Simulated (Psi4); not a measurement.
Run report: SiHF, geometry relaxation

SiHF, SMILES F[SiH], computed with M06-2X/6-31G*, RKS (Psi4 1.11).

The geometry comes from this level: PBE0-D4/def2-TZVP.

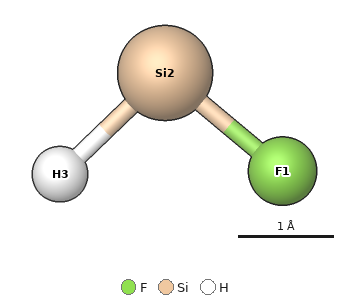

*The input geometry (ball-and-stick view, seen on its broad side; atoms are numbered from 1 in the order of the input).*

Bond lengths as drawn: F–Si 1.61 Å and H–Si 1.54 Å.

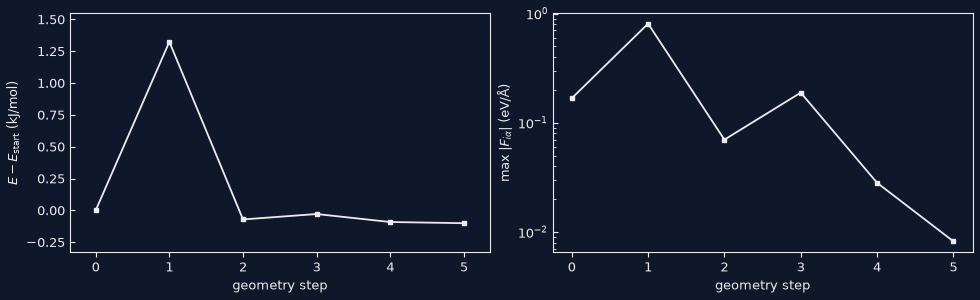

*Progress of the relaxation, step by step (steps are counted from 0).*

The atom that moves furthest after the best rigid fit is F1 (0.006 Å). By element the largest moves are F 0.006 Å, Si 0.005 Å, H 0.004 Å. Among the contacts that change: Si2–H3 1.541 → 1.535 Å, F1–Si2 1.612 → 1.617 Å. After 5 geometry steps the energy has fallen by 0.10 kJ/mol. Largest force component: 0.17 eV/Å at the start, 0.0082 eV/Å at the end. (Atoms are counted from 1 in the order of the input.)

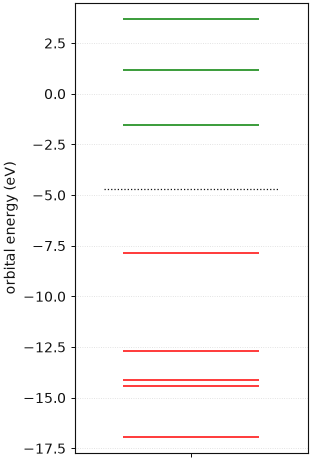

*Orbital energies near the frontier; the dotted line parts filled from empty levels, and levels within 0.02 eV of each other stand side by side.*

Highest filled −7.85 eV, lowest empty −1.54 eV, 6.31 eV apart.

The input that produced these results follows, with the program's output.

## Input file (run_ase.py)
```python
import numpy as np
from ase.calculators.psi4 import Psi4
from ase.io import read
from ase.optimize import BFGSLineSearch

a = read('fhsi.xyz')
calc = Psi4(atoms=a, method='m06-2x', basis='6-31G*', memory='1600MB', num_threads=1, charge=0, multiplicity=1, label='calc')
a.calc = calc

opt = BFGSLineSearch(a)
done = opt.run(fmax=0.01, steps=40)
print('converged:', done)
for s, p in zip(a.symbols, a.positions):
    print(f'{s:2s} {p[0]:12.6f} {p[1]:12.6f} {p[2]:12.6f}')
```

## File fhsi.xyz
```
3
FHSi
F     -1.090200     0.024400    -0.602300
Si     0.186800     0.629400     0.173800
H      0.892400    -0.718600     0.415300
```

Run as:
```bash
python run_ase.py
```

## Log
```
gradient() will perform analytic gradient computation.

   => Loading Basis Set <=

    Name: 6-31G*
    Role: ORBITAL
    Keyword: BASIS

         ---------------------------------------------------------
                                   SCF
                              RKS Reference
                        1 Threads,   1525 MiB Core
         ---------------------------------------------------------

  ==> Geometry <==

    Molecular point group: c1
    Full point group: C1

    Geometry (in Angstrom), charge = 0, multiplicity = 1:

       Center              X                  Y                   Z               Mass
    ------------   -----------------  -----------------  -----------------  -----------------
         F           -0.790613193798    -0.333497705742    -0.475924032068    18.998403162730
         SI           0.493662019820     0.265209422934     0.303512948449    27.976926534650
         H            1.199853249749    -1.075405590782     0.546163428559     1.007825032230

  Running in c1 symmetry.

  Rotational constants: A =      7.54368  B =      0.55568  C =      0.51755 [cm^-1]
  Rotational constants: A = 226153.82810  B =  16658.82024  C =  15515.89670 [MHz]
  Nuclear repulsion =   48.077618567347308

  Charge       = 0
  Multiplicity = 1
  Electrons    = 24
  Nalpha       = 12
  Nbeta        = 12

  ==> Algorithm <==

  SCF Algorithm Type is DF.
  DIIS enabled.
  MOM disabled.
  Fractional occupation disabled.
  Guess Type is SAD.
  Energy threshold   = 1.00e-08
  Density threshold  = 1.00e-08
  Integral threshold = 1.00e-12

  ==> Primary Basis <==

  Basis Set: 6-31G*
    Blend: 6-31G*
    Number of shells: 16
    Number of basis functions: 36
    Number of Cartesian functions: 36
    Spherical Harmonics?: false
    Max angular momentum: 2

  ==> DFT Potential <==

   => LibXC <=

    Version 7.1.2

   => Composite Functional: M06-2X <=

    Deriv               =              1
    GGA                 =           TRUE
    Meta                =           TRUE

    Exchange Hybrid     =           TRUE
    MP2 Hybrid          =          FALSE

   => Exchange Functionals <=

    1.0000   XC_HYB_MGGA_X_M06_2X

   => Exact (HF) Exchange <=

    0.5400               HF

   => Correlation Functionals <=

    1.0000   XC_MGGA_C_M06_2X

   => LibXC Density Thresholds  <==

    XC_MGGA_C_M06_2X:  1.00E-12
    XC_HYB_MGGA_X_M06_2X:  1.00E-15

   => Molecular Quadrature <=

    Radial Scheme          =       TREUTLER
    Pruning Scheme         =           NONE
    Nuclear Scheme         =       TREUTLER

    Blocking Scheme        =         OCTREE
    BS radius alpha        =              1
    Pruning alpha          =              1
    Radial Points          =             75
    Spherical Points       =            302
    Total Points           =          65396
    Total Blocks           =            554
    Max Points             =            256
    Max Functions          =             36
    Weights Tolerance      =       1.00E-15

   => Loading Basis Set <=

    Name: (6-31G* AUX)
    Role: JKFIT
    Keyword: DF_BASIS_SCF

  ==> Integral Setup <==

  DFHelper Memory: AOs need 0.003 GiB; user supplied 0.961 GiB.
  SCF_SUBTYPE=INCORE selected. In-core MEM_DF algorithm will be used.
  Using in-core AOs.

  ==> MemDFJK: Density-Fitted J/K Matrices <==

    J tasked:                   Yes
    K tasked:                   Yes
    wK tasked:                   No
    Memory [MiB]:               984
    Algorithm:                 Core
    Schwarz Cutoff:           1E-12
    Mask sparsity (%):       0.1543
    Fitting Condition:        1E-10

   => Auxiliary Basis Set <=

  Basis Set: (6-31G* AUX)
    Blend: CC-PVDZ-JKFIT
    Number of shells: 69
    Number of basis functions: 236
    Number of Cartesian functions: 236
    Spherical Harmonics?: false
    Max angular momentum: 3

  Cached 100.0% of DFT collocation blocks in 0.156 [GiB].

  Minimum eigenvalue in the overlap matrix is 7.9727982333E-03.
  Reciprocal condition number of the overlap matrix is 1.6713644214E-03.
    Using symmetric orthogonalization.

  ==> Pre-Iterations <==

  SCF Guess: Superposition of Atomic Densities via on-the-fly atomic UHF (no occupation information).

   -------------------------
    Irrep   Nso     Nmo
   -------------------------
     A         36      36
   -------------------------
    Total      36      36
   -------------------------

  ==> Iterations <==

                           Total Energy        Delta E     RMS |[F,P]|

   @DF-RKS iter SAD:  -389.27430984994118   -3.89274e+02   0.00000e+00
   @DF-RKS iter   1:  -389.81512779936821   -5.40818e-01   8.16974e-03 DIIS/ADIIS
   @DF-RKS iter   2:  -389.80665083397963    8.47697e-03   9.84878e-03 DIIS/ADIIS
   @DF-RKS iter   3:  -389.84471141819864   -3.80606e-02   3.60574e-04 DIIS/ADIIS
   @DF-RKS iter   4:  -389.84480086164899   -8.94435e-05   8.35323e-05 DIIS
   @DF-RKS iter   5:  -389.84480553339023   -4.67174e-06   9.89195e-06 DIIS
   @DF-RKS iter   6:  -389.84480563420527   -1.00815e-07   1.86042e-06 DIIS
   @DF-RKS iter   7:  -389.84480563916770   -4.96243e-09   3.59577e-07 DIIS
   @DF-RKS iter   8:  -389.84480563936302   -1.95314e-10   6.46511e-08 DIIS
   @DF-RKS iter   9:  -389.84480563936910   -6.08225e-12   1.82857e-08 DIIS
   @DF-RKS iter  10:  -389.84480563936938   -2.84217e-13   2.94208e-09 DIIS
  Energy and wave function converged.

  ==> Post-Iterations <==

   Electrons on quadrature grid:
      Ntotal   =   24.0000009064 ; deviation = 9.064e-07

    Orbital Energies [Eh]
    ---------------------

    Doubly Occupied:

       1A    -67.067780     2A    -25.244795     3A     -5.598591
       4A     -3.907849     5A     -3.904791     6A     -3.901533
       7A     -1.316317     8A     -0.621819     9A     -0.529498
      10A     -0.518388    11A     -0.466575    12A     -0.288402

    Virtual:

      13A     -0.056773    14A      0.042895    15A      0.135235
      16A      0.206978    17A      0.276227    18A      0.278389
      19A      0.372968    20A      0.611908    21A      0.642940
      22A      0.645056    23A      0.691810    24A      0.861465
      25A      1.100197    26A      1.322474    27A      1.355392
      28A      1.371596    29A      1.630098    30A      1.902557
      31A      1.909247    32A      2.056261    33A      2.072201
      34A      2.819565    35A      2.926021    36A      4.005139

    Final Occupation by Irrep:
              A
    DOCC [    12 ]
    NA   [    12 ]
    NB   [    12 ]

  @DF-RKS Final Energy:  -389.84480563936938

   => Energetics <=

    Nuclear Repulsion Energy =             48.0776185673473080
    One-Electron Energy =                -636.7796616252142030
    Two-Electron Energy =                 213.9302160415486185
    DFT Exchange-Correlation Energy =     -15.0729786230510214
    Empirical Dispersion Energy =           0.0000000000000000
    VV10 Nonlocal Energy =                  0.0000000000000000
    Total Energy =                       -389.8448056393693264

Computation Completed

Properties will be evaluated at   0.000000,   0.000000,   0.000000 [a0]

Properties computed using the SCF density matrix

 Multipole Moments:

 ------------------------------------------------------------------------------------
     Multipole            Electronic (a.u.)      Nuclear  (a.u.)        Total (a.u.)
 ------------------------------------------------------------------------------------

 L = 1.  Multiply by 2.5417464519 to convert [e a0] to [Debye]
 Dipole X            :         -1.5506349            1.8814166            0.3307817
 Dipole Y            :          0.7394400           -0.6877715            0.0516685
 Dipole Z            :         -0.7782573            0.9675935            0.1893362
 Magnitude           :                                                    0.3846224

 ------------------------------------------------------------------------------------

	total time  =          1 seconds =       0.02 minutes

         ------------------------------------------------------------
                                   SCF GRAD
         ------------------------------------------------------------

  ==> Geometry <==

    Molecular point group: c1
    Full point group: C1

    Geometry (in Angstrom), charge = 0, multiplicity = 1:

       Center              X                  Y                   Z               Mass
    ------------   -----------------  -----------------  -----------------  -----------------
         F           -0.790613193798    -0.333497705742    -0.475924032068    18.998403162730
         SI           0.493662019820     0.265209422934     0.303512948449    27.976926534650
         H            1.199853249749    -1.075405590782     0.546163428559     1.007825032230

  Nuclear repulsion =   48.077618567347308

  ==> Basis Set <==

  Basis Set: 6-31G*
    Blend: 6-31G*
    Number of shells: 16
    Number of basis functions: 36
    Number of Cartesian functions: 36
    Spherical Harmonics?: false
    Max angular momentum: 2

  ==> DFJKGrad: Density-Fitted SCF Gradients <==

    Gradient:                    1
    J tasked:                  Yes
    K tasked:                  Yes
    wK tasked:                  No
    Integrals threads:           1
    Memory [MiB]:             1144
    Schwarz Cutoff:          1E-12
    Fitting Condition:       1E-10

   => Auxiliary Basis Set <=

  Basis Set: (6-31G* AUX)
    Blend: CC-PVDZ-JKFIT
    Number of shells: 69
    Number of basis functions: 236
    Number of Cartesian functions: 236
    Spherical Harmonics?: false
    Max angular momentum: 3

  ==> DFT Potential <==

   => LibXC <=

    Version 7.1.2

   => Composite Functional: M06-2X <=

    Deriv               =              1
    GGA                 =           TRUE
    Meta                =           TRUE

    Exchange Hybrid     =           TRUE
    MP2 Hybrid          =          FALSE

   => Exchange Functionals <=

    1.0000   XC_HYB_MGGA_X_M06_2X

   => Exact (HF) Exchange <=

    0.5400               HF

   => Correlation Functionals <=

    1.0000   XC_MGGA_C_M06_2X

   => LibXC Density Thresholds  <==

    XC_MGGA_C_M06_2X:  1.00E-12
    XC_HYB_MGGA_X_M06_2X:  1.00E-15

   => Molecular Quadrature <=

    Radial Scheme          =       TREUTLER
    Pruning Scheme         =           NONE
    Nuclear Scheme         =       TREUTLER

    Blocking Scheme        =         OCTREE
    BS radius alpha        =              1
    Pruning alpha          =              1
    Radial Points          =             75
    Spherical Points       =            302
    Total Points           =          65396
    Total Blocks           =            554
    Max Points             =            256
    Max Functions          =             36
    Weights Tolerance      =       1.00E-15

  -Total Gradient:
     Atom            X                  Y                   Z
    ------   -----------------  -----------------  -----------------
       1        0.000004576888    -0.000114245582    -0.000010181581
       2       -0.000008861055    -0.000159702518    -0.000022701465
       3       -0.000068916322    -0.000114881022    -0.000051040771

	total time  =          0 seconds =       0.00 minutes
```

## Standard output
```
Step[ FC]     Time          Energy          fmax
BFGSLineSearch:    0[  0] 00:54:06   -10608.216453       0.1958
BFGSLineSearch:    1[  2] 00:54:11   -10608.217189       0.0753
BFGSLineSearch:    2[  4] 00:54:16   -10608.217399       0.0351
BFGSLineSearch:    3[  5] 00:54:18   -10608.217496       0.0083
converged: True
F     -1.095076     0.027255    -0.604688
Si     0.189199     0.625962     0.174749
H      0.895390    -0.714653     0.417399
```

## Trajectory as extended XYZ (Å, eV, eV/Å), 6 frames, from step=0 to step=5
```
3
Properties=species:S:1:pos:R:3:forces:R:3 step=0 energy=-10608.21654
F    -1.0902    0.0244   -0.6023   -0.1567  -0.0281  -0.0901
Si    0.1868    0.6294    0.1738    0.1676  -0.0516   0.0872
H     0.8924   -0.7186    0.4153   -0.0071   0.0992   0.0071
3
Properties=species:S:1:pos:R:3:forces:R:3 step=1 energy=-10608.20281
F    -1.1094    0.0255   -0.6128    0.7056   0.3272   0.4280
Si    0.2000    0.6282    0.1810   -0.8077  -0.1030  -0.4597
H     0.8881   -0.7048    0.4145    0.1059  -0.2021   0.0362
3
Properties=species:S:1:pos:R:3:forces:R:3 step=2 energy=-10608.21728
F    -1.0937    0.0246   -0.6042    0.0104   0.0428   0.0105
Si    0.1892    0.6292    0.1751   -0.0201  -0.0700  -0.0190
H     0.8916   -0.7161    0.4152    0.0123   0.0467   0.0120
3
Properties=species:S:1:pos:R:3:forces:R:3 step=3 energy=-10608.21683
F    -1.0944    0.0313   -0.6039   -0.0672  -0.0422  -0.0420
Si    0.1896    0.6243    0.1748    0.0140   0.1886   0.0288
H     0.8930   -0.7074    0.4169    0.0570  -0.1262   0.0176
3
Properties=species:S:1:pos:R:3:forces:R:3 step=4 energy=-10608.21748
F    -1.0940    0.0270   -0.6041   -0.0180   0.0116  -0.0087
Si    0.1894    0.6274    0.1750   -0.0072   0.0239  -0.0013
H     0.8921   -0.7129    0.4158    0.0282  -0.0157   0.0139
3
Properties=species:S:1:pos:R:3:forces:R:3 step=5 energy=-10608.21758
F    -1.0946    0.0280   -0.6043   -0.0002   0.0059   0.0005
Si    0.1897    0.6268    0.1751    0.0005   0.0082   0.0012
H     0.8959   -0.7139    0.4177    0.0035   0.0059   0.0026
```

## Results in brief

| quantity | value |
| --- | --- |
| outcome | converged |
| total energy | −389.844806 hartree |
| basis functions | 36 |
| HOMO | −7.85 eV |
| LUMO | −1.54 eV |
| dipole moment | 0.98 D |
| hardware | 1 thread of AMD EPYC (Zen 5), 32 GiB of memory available, shared host |
| wall time | 14 s |
| peak memory | 0.47 GiB |
